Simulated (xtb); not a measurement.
**Geometry relaxation, with input and output: C5H5Cl2OTa (part 1 of 3)**

The run: geometry relaxation of C5H5Cl2OTa. Method and program: GFN2-xTB, GBSA solvent thf (xtb 6.7.1).

The geometry was optimised with GFN2-xTB.

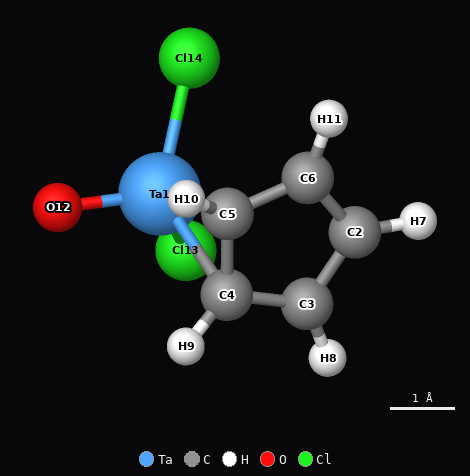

**Figure 1.** The starting structure (ball-and-stick view, seen at a tilt; atoms are numbered from 1 in the order of the input). Sticks mark near contacts. Bond lengths as drawn: Cl–Ta 2.24 Å, C–C 1.39 to 1.46 Å, C–H 1.08 Å, C–Ta 2.42 to 2.43 Å and O–Ta 1.70 Å.

**Summary**

- outcome: converged
- electrons treated: 50
- total energy: −28.466382 hartree
- dispersion energy: −0.014089 hartree
- solvation energy: −0.019910 hartree
- basis functions: 59
- HOMO: −10.89 eV
- LUMO: −8.45 eV
- dipole moment: 5.48 D
- hardware: 1 thread of Intel Xeon @ 2.50GHz (Skylake/Cascade Lake), 189 GiB of memory available, shared host
- peak memory: 0.071 GiB

**Remarks**

Settings chosen away from the usual ones: method = gfn2-xtb; task = optimise; x = {"surface_grid": "tight"}; geo = {"prev": "A"}; sm = GBSA; solvent = thf.

**Input file (struc.xyz)**
```
14
C5H5Cl2OTa
Ta     0.40581600     0.03940400    -1.73195400
C     -1.23408300    -0.05649100     1.18873800
C     -0.49820300     1.10449200     0.96599900
C      0.80447900     0.74673700     0.54341300
C      0.85441300    -0.70984500     0.53717900
C     -0.41761200    -1.16209400     0.95101400
H     -2.26250200    -0.09518900     1.50191300
H     -0.85068300     2.11306000     1.10534300
H      1.68090900     1.37391800     0.64518700
H      1.77187300    -1.27868400     0.61381400
H     -0.70064000    -2.19404500     1.07604800
O      1.99413900     0.08308000    -2.33678500
Cl    -0.81210600     1.74248600    -2.51926100
Cl    -0.73580900    -1.70682000    -2.54064800
```

**File .CHRG**
```
0
```

**File .UHF**
```
0
```

**File xcontrol**
```
$gbsa
   gbsagrid=tight
$end
```

Launched with:
```bash
xtb struc.xyz --gbsa thf --input xcontrol -o > struc.out
```

**Output**
```
* xtb version 6.7.1
   ID    Z sym.   atoms
    1   73 Ta     1
    2    6 C      2-6
    3    1 H      7-11
    4    8 O      12
    5   17 Cl     13, 14

           -------------------------------------------------
          |                Calculation Setup                |
           -------------------------------------------------

          program call               : xtb struc.xyz --gbsa thf --input xcontrol -o
          coordinate file            : struc.xyz
          omp threads                :                     1

molecular fragmentation (1/2 indicates fragments):
11111112112122
# atoms in fragment 1/2:    10     4
 fragment masses (1/2) :      260.02       72.92
CMA distance (Bohr)    :   3.273
constraining FC (au)   :  0.0500

           -------------------------------------------------
          |                 G F N 2 - x T B                 |
           -------------------------------------------------

      * Hamiltonian:
        H0-scaling (s, p, d)           1.850000    2.230000    2.230000
        zeta-weighting                 0.500000
      * Dispersion:
        s8                             2.700000
        a1                             0.520000
        a2                             5.000000
        s9                             5.000000
      * Repulsion:
        kExp                           1.500000    1.000000
        rExp                           1.000000
      * Coulomb:
        alpha                          2.000000
        third order                    shell-resolved
        anisotropic                    true
        a3                             3.000000
        a5                             4.000000
        cn-shift                       1.200000
        cn-exp                         4.000000
        max-rad                        5.000000

      * Solvation model:               GBSA
        Solvent                        thf
        Parameter file                 internal GFN2-xTB/GBSA
        Dielectric constant                7.6000E+00
        Reference state                gsolv [1 M gas/solution]
        Free energy shift                  3.3994E-03 Eh       2.1331E+00 kcal/mol
        Temperature                        2.9815E+02 K
        Density                            8.8300E-01 kg/L
        Solvent mass                       7.2106E+01 g/mol
        Interaction kernel             Still
        Born radius scaling (c1)           1.5128E+00
        Born radii integrator          GBOBC
        Born offset                        6.0704E-04 a0       1.1471E-03 AA
        H-bond correction              true
        Ion screening                  false
        Surface tension                    1.0000E-05 Eh       1.5569E+01 dyn/cm
        Grid points                               974 per atom

          ...................................................
          :                      SETUP                      :
          :.................................................:
          :  # basis functions                  59          :
          :  # atomic orbitals                  56          :
          :  # shells                           26          :
          :  # electrons                        50          :
          :  max. iterations                   250          :
          :  Hamiltonian                  GFN2-xTB          :
          :  restarted?                      false          :
          :  GBSA solvation                   true          :
          :  PC potential                    false          :
          :  electronic temp.          300.0000000     K    :
          :  accuracy                    1.0000000          :
          :  -> integral cutoff          0.2500000E+02      :
          :  -> integral neglect         0.1000000E-07      :
          :  -> SCF convergence          0.1000000E-05 Eh   :
          :  -> wf. convergence          0.1000000E-03 e    :
          :  Broyden damping             0.4000000          :
          :  net charge                          0          :
          :  unpaired electrons                  0          :
          ...................................................

 iter      E             dE          RMSdq      gap      omega  full diag
   1    -28.2184621 -0.282185E+02  0.132E+01    1.16       0.0  T
   2    -28.3874394 -0.168977E+00  0.140E+01    3.49       1.0  T
   3    -28.6914874 -0.304048E+00  0.727E+00    3.15       1.0  T
   4    -28.7088986 -0.174112E-01  0.358E+00    2.82       1.0  T
   5    -28.7204988 -0.116002E-01  0.267E+00    2.06       1.0  T
   6    -28.7330049 -0.125061E-01  0.963E-01    2.52       1.0  T
   7    -28.7338938 -0.888829E-03  0.350E-01    2.45       1.0  T
   8    -28.7341328 -0.238984E-03  0.126E-01    2.42       1.0  T
   9    -28.7341509 -0.181748E-04  0.137E-01    2.44       1.0  T
  10    -28.7341733 -0.223399E-04  0.413E-02    2.42       1.0  T
  11    -28.7341674  0.582140E-05  0.110E-01    2.41       1.0  T
  12    -28.7341787 -0.112148E-04  0.423E-02    2.42       1.0  T
  13    -28.7341802 -0.153825E-05  0.353E-03    2.42       7.6  T
  14    -28.7341802  0.381206E-07  0.848E-03    2.42       3.2  T
  15    -28.7341802 -0.724023E-07  0.472E-03    2.42       5.7  T
  16    -28.7341803 -0.165932E-07  0.253E-03    2.42      10.6  T
  17    -28.7341803 -0.606509E-08  0.121E-03    2.42      22.0  T
  18    -28.7341803 -0.193411E-08  0.371E-04    2.42      72.1  T
  19    -28.7341803 -0.161059E-09  0.153E-04    2.42     175.2  T

   *** convergence criteria satisfied after 19 iterations ***

         #    Occupation            Energy/Eh            Energy/eV
      -------------------------------------------------------------
         1        2.0000           -1.1144098             -30.3246
       ...           ...                  ...                  ...
        19        2.0000           -0.4638877             -12.6230
        20        2.0000           -0.4621386             -12.5754
        21        2.0000           -0.4579178             -12.4606
        22        2.0000           -0.4503209             -12.2539
        23        2.0000           -0.4481058             -12.1936
        24        2.0000           -0.4019648             -10.9380
        25        2.0000           -0.3983219             -10.8389 (HOMO)
        26                         -0.3092774              -8.4159 (LUMO)
        27                         -0.3084144              -8.3924
        28                         -0.2704012              -7.3580
        29                         -0.2320351              -6.3140
        30                         -0.2270476              -6.1783
       ...                                ...                  ...
        56                          1.1316604              30.7940
      -------------------------------------------------------------
                  HL-Gap            0.0890445 Eh            2.4230 eV
             Fermi-level           -0.3537997 Eh           -9.6274 eV

 SCC (total)                   0 d,  0 h,  0 min,  0.043 sec
 SCC setup                      ...        0 min,  0.001 sec (  3.232%)
 Dispersion                     ...        0 min,  0.000 sec (  0.301%)
 classical contributions        ...        0 min,  0.000 sec (  0.100%)
 integral evaluation            ...        0 min,  0.006 sec ( 12.904%)
 iterations                     ...        0 min,  0.026 sec ( 59.446%)
 molecular gradient             ...        0 min,  0.010 sec ( 23.345%)
 printout                       ...        0 min,  0.000 sec (  0.576%)

         :::::::::::::::::::::::::::::::::::::::::::::::::::::
         ::                     SUMMARY                     ::
         :::::::::::::::::::::::::::::::::::::::::::::::::::::
         :: total energy             -28.466057485952 Eh    ::
         :: total w/o Gsasa/hb       -28.456856046825 Eh    ::
         :: gradient norm              0.012207743476 Eh/a0 ::
         :: HOMO-LUMO gap              2.423025209048 eV    ::
         ::.................................................::
         :: SCC energy               -28.734108086008 Eh    ::
         :: -> isotropic ES            0.077354433611 Eh    ::
         :: -> anisotropic ES         -0.003278310954 Eh    ::
         :: -> anisotropic XC          0.005136509266 Eh    ::
         :: -> dispersion             -0.014118274662 Eh    ::
         :: -> Gsolv                  -0.018855745031 Eh    ::
         ::    -> Gelec               -0.009654305904 Eh    ::
         ::    -> Gsasa               -0.010833400486 Eh    ::
         ::    -> Ghb                 -0.001767403698 Eh    ::
         ::    -> Gshift               0.003399365057 Eh    ::
         :: repulsion energy           0.268050600056 Eh    ::
         :: add. restraining           0.000000000000 Eh    ::
         :: total charge              -0.000000000000 e     ::
         :::::::::::::::::::::::::::::::::::::::::::::::::::::

      -----------------------------------------------------------
     |                   =====================                   |
     |                        A N C O P T                        |
     |                   =====================                   |
     |               Approximate Normal Coordinate               |
     |                Rational Function Optimizer                |
      -----------------------------------------------------------
      -----------------------------------------------------------
     |                   =====================                   |
     |                        A N C O P T                        |
     |                   =====================                   |
     |               Approximate Normal Coordinate               |
     |                Rational Function Optimizer                |
      -----------------------------------------------------------

          ...................................................
          :                      SETUP                      :
          :.................................................:
          :   optimization level            normal          :
          :   max. optcycles                   200          :
          :   ANC micro-cycles                  20          :
          :   degrees of freedom                36          :
          :.................................................:
          :   RF solver                   davidson          :
          :   write xtbopt.log                true          :
          :   linear?                        false          :
          :   energy convergence         0.5000000E-05 Eh   :
          :   grad. convergence          0.1000000E-02 Eh/α :
          :   maxmium RF displ.          1.0000000          :
          :   Hlow (freq-cutoff)         0.1000000E-01      :
          :   Hmax (freq-cutoff)         5.0000000          :
          :   S6 in model hess.         20.0000000          :
          ...................................................

generating ANC from exact Hessian ...
Using Lindh-Hessian (1995)
 Shifting diagonal of input Hessian by    9.5580569072252729E-003
 Lowest  eigenvalues of input Hessian
    0.000000    0.000000    0.000000    0.000000    0.000000    0.000000
    0.010000    0.010658    0.010814    0.011015    0.013719    0.013894
    0.016030    0.021270    0.027073    0.027091    0.034198    0.053980
 Highest eigenvalues
    1.156176    1.446599    1.624740    1.668423    1.792586    1.821101

........................................................................
.............................. CYCLE    1 ..............................
........................................................................
```

Time and hardware: the xtb run behind this (14 atoms in its input) took 0.28 s (wall time) on one thread of Intel Xeon at 2.5 GHz (Skylake/Cascade Lake). The machine was shared with other jobs, which can slow a run.
